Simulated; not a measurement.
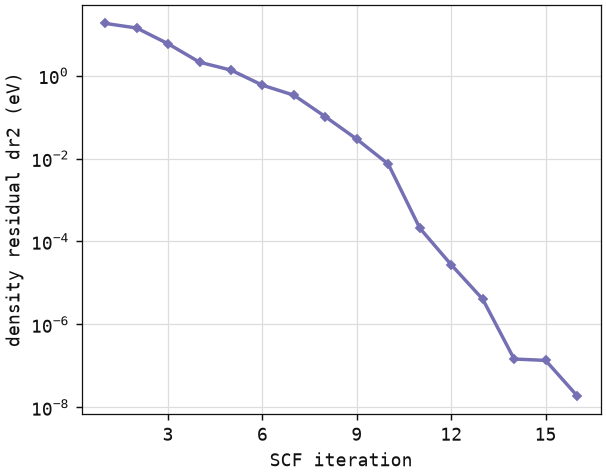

The plot shows the SCF iterations of a calculation: density residual dr2. The starting density is a sum of atomic densities corrected by a trained network.

Cu$_{4}$Sn (10 atoms in the cell), run with an electronic-structure code.

```
crystal:
  lattice:
    - [2.9381440798, 0.0, 0.0]
    - [-1.4690720399, 2.544507413, 0.0]
    - [0.0, 0.0, 20.2996641565]
  atoms:
    - { symbol: Cu, position: [0.3333333333, 0.6666666667, 0.8618886344] }
    - { symbol: Cu, position: [0.3333333333, 0.6666666667, 0.0460901358] }
    - { symbol: Cu, position: [0.3333333333, 0.6666666667, 0.4539098642] }
    - { symbol: Cu, position: [0.3333333333, 0.6666666667, 0.6381113656] }
    - { symbol: Cu, position: [0.6666666667, 0.3333333333, 0.9539098642] }
    - { symbol: Cu, position: [0.6666666667, 0.3333333333, 0.1381113656] }
    - { symbol: Cu, position: [0.6666666667, 0.3333333333, 0.3618886344] }
    - { symbol: Cu, position: [0.6666666667, 0.3333333333, 0.5460901358] }
    - { symbol: Sn, position: [0.3333333333, 0.6666666667, 0.25] }
    - { symbol: Sn, position: [0.6666666667, 0.3333333333, 0.75] }
basis:
  ecutwfc: 420
kpoints:
  mp_grid: { grid: [1, 1, 1] }
hamiltonian:
  xc: pbe
scf:
  occupations: { method: gaussian, width: 0.1 }
  max_iter: 80
output:
  forces: true
  eigenvalues: true
  stress: true
```

Run as:
```bash
dft run input.yaml --threads 1 --pin off --max-ram 2560MiB --backend cpu --events-out ev --progress --plain --runs-dir out
```

Question: Did the calculation converge?

Answer: Converged, in 16 iterations. The residual falls at every step.

Question: Is anything amiss with this input?

Answer: The input holds a fault (one k-point for a small cell). The SCF closed all the same, which doesn't make the results meaningful for the real system.

Run time: the run behind this (10 atoms in its input) needed 0.89 s of wall time on one thread of AMD EPYC 9R45 (Zen 5), with a peak memory of 0.4 GiB. The host was shared, so the time is rough. The program was a development build.
